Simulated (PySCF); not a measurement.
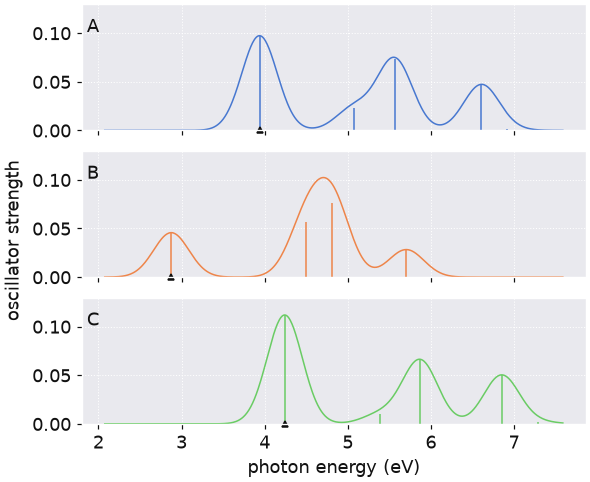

Vertical TDDFT spectra of LiNH₂ (lithium amide), SMILES [Li][NH2], singlet at one geometry and several levels (PySCF, at a PBE0-D3(BJ)/def2-SVP geometry (no frequency check)); sticks with Gaussians of 1/e half-width 0.30 eV, the triangle marks S1, which has the same leading orbital pair at all these levels. Only the lowest states were computed, so the high end is incomplete.

> The levels are ωB97X-D/def2-SVPD, ωB97X-D/def2-SVPD (IEF-PCM acetonitrile) and ωB97X-D/def2-SVPD (IEF-PCM chloroform). Which panel is which?

A: ωB97X-D/def2-SVPD (IEF-PCM chloroform) (S1 at 3.94 eV); B: ωB97X-D/def2-SVPD (S1 at 2.88 eV); C: ωB97X-D/def2-SVPD (IEF-PCM acetonitrile) (S1 at 4.24 eV).

Caveats, for all or some of the runs: core orbitals are frozen in the response.

Time and hardware: 3 timed runs behind this (TDDFT wB97X-D/def2-SVPD; inputs of 4 atoms) needed 2.3 to 3.2 s of wall time each, on one thread of Intel Xeon at 2.5 GHz. The hosts were shared, so the times are rough.
